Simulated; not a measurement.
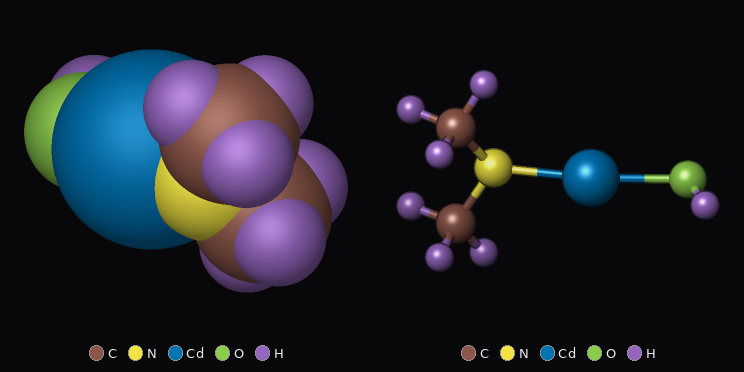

The same structure drawn twice, from different directions.

The geometry was computed by an optimisation with PBE0-D4/def2-TZVP.

What does the picture show?

It has 12 atoms: 2 carbon, 7 hydrogen, 1 cadmium, 1 nitrogen and 1 oxygen (C₂H₇CdNO). Its SMILES string is `C[N](C)[Cd][OH]`. The point group is Cs. Coordination, clear cases only: 2 C tetrahedral; 1 O bent.

More results for the same structure follow; atom numbers are the same in all pictures, views and colours differ.

**Geometry**

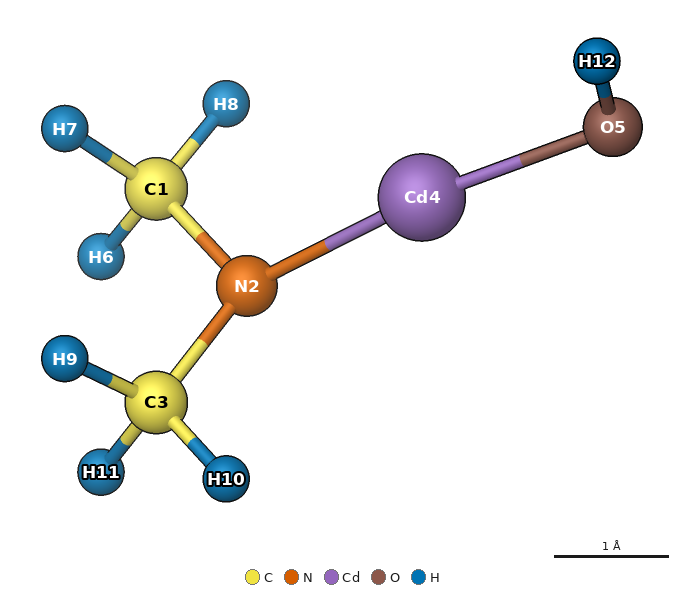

Give these bond angles: C1–N2–C3, C1–N2–Cd4, N2–C1–H7, N2–C1–H8, N2–C1–H6, N2–Cd4–O5, Cd4–O5–H12.

```csv
angle,degrees
C1–N2–C3,111.5
C1–N2–Cd4,119.3
N2–C1–H7,114.0
N2–C1–H8,111.3
N2–C1–H6,109.9
N2–Cd4–O5,171.5
Cd4–O5–H12,112.6
```

**Levels of theory compared**

Program: an electronic-structure code.

At this fixed geometry, give vertical IP (eV) at these levels: B2PLYP (frozen core)/def2-TZVPP; B3LYP-D4/def2-TZVPP; CCSD(T)/CBS (MP2 limit from def2-TZVPP and def2-QZVPP plus CCSD(T) − MP2); PBE-D4/def2-TZVPP; PBE0-D4/def2-TZVPP; r2SCAN-D4/def2-TZVPP; ωB97M-V/def2-TZVPP; ωB97X-V/def2-TZVPP.

```csv
level,vertical IP (eV)
B2PLYP (frozen core)/def2-TZVPP,7.75
B3LYP-D4/def2-TZVPP,7.78
CCSD(T)/CBS (MP2 limit from def2-TZVPP and def2-QZVPP plus CCSD(T) − MP2),7.95
PBE-D4/def2-TZVPP,7.68
PBE0-D4/def2-TZVPP,7.66
r2SCAN-D4/def2-TZVPP,7.57
ωB97M-V/def2-TZVPP,7.76
ωB97X-V/def2-TZVPP,7.72
```

**Dipole moment**

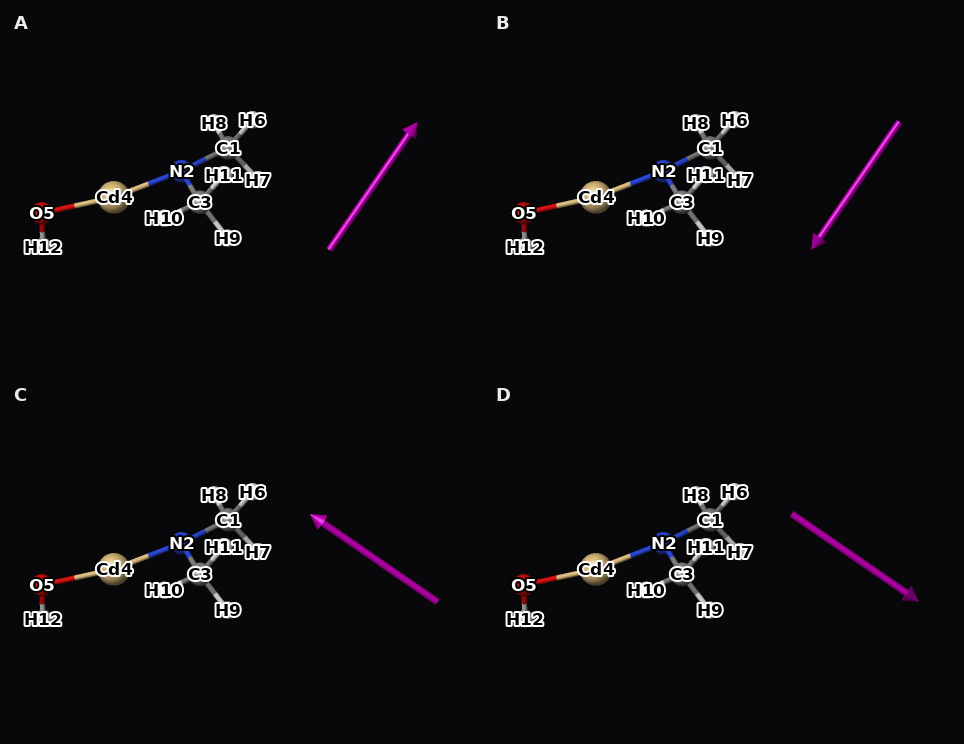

The same molecule four times, each with an arrow. Method: RKS PBE0-D4/def2-TZVP, core potentials on Cd.

Which arrow points along the dipole moment, from the negative to the positive end?

D. The dipole moment is 2.10 D; it points from the side of O5 to the side of H7, H9 (the outermost atoms at the two ends).

**Thermal motion**

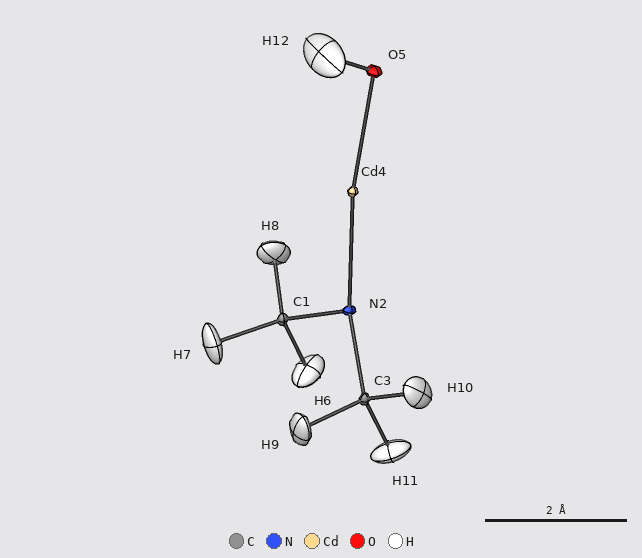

Displacement ellipsoids at the 50 % level, from the internal vibrations of the free molecule (harmonic, no overall translation or rotation; no half-axis is drawn under 0.075 Å). Vibrations computed with RKS PBE0-D4/def2-TZVP, core potentials on Cd. Temperature: 0 K (zero-point motion alone).

Give the displacement parameters, one line for each set of equivalent atoms.

| atom | U_eq (Å²) | rms amplitudes (Å) |
| --- | --- | --- |
| C1, C3 | 0.0022 | 0.035, 0.040, 0.062 |
| N2 | 0.0024 | 0.038, 0.041, 0.064 |
| Cd4 | 0.00027 | 0.012, 0.018, 0.019 |
| O5 | 0.0046 | 0.041, 0.071, 0.083 |
| H6, H11 | 0.0210 | 0.090, 0.132, 0.194 |
| H7, H9 | 0.0213 | 0.080, 0.134, 0.199 |
| H8, H10 | 0.0193 | 0.083, 0.139, 0.178 |
| H12 | 0.0473 | 0.087, 0.166, 0.327 |

**Charges**

The questions are on Mulliken charges. Level of theory: RKS ωB97M-V/def2-TZVPP, core potentials on Cd.

Which atom carries the highest charge (most positive or least negative)?

Cd4 (0.75 e).

And the lowest?

O5 (−0.61 e).

List the Mulliken charges.

| atom | value (e) |
| --- | --- |
| C1 | −0.22 |
| N2 | −0.45 |
| C3 | −0.22 |
| Cd4 | 0.75 |
| O5 | −0.61 |
| H6 | 0.10 |
| H7 | 0.10 |
| H8 | 0.09 |
| H9 | 0.10 |
| H10 | 0.09 |
| H11 | 0.10 |
| H12 | 0.17 |

Mulliken values depend strongly on the basis set and can even reverse the polarity of a bond.

Cost: 16 of the runs behind this (inputs of 12 atoms) needed 2.8 s to 2.7 min of wall time each (median 9.3 s), on 2 to 4 threads of AMD EPYC 7R13 or Arm Neoverse V2, plus one NVIDIA H100 GPU for 7 of the runs. Of these: PBE-D4/def2-TZVPP single point, 2.8 s on 4 threads; r2SCAN-D4/def2-TZVPP single point, 5.5 s on 4 threads; wB97X-V/def2-TZVPP, 8.5 s on one NVIDIA H100 GPU, with 2 threads; PBE-D4/def2-TZVPP, 11 s on one NVIDIA H100 GPU, with 2 threads; wB97M-V/def2-TZVPP, 12 s on one NVIDIA H100 GPU, with 2 threads; PBE0-D4/def2-TZVP vibrational analysis, 2.7 min on 4 threads. Launch command of the longest: `dft run in.yaml --threads 4 --pin off --events-out ev --progress --plain --max-ram 11315MiB`. This isn't a like-for-like benchmark. The hosts and some GPUs were shared, so the times are rough. The program was a development build.
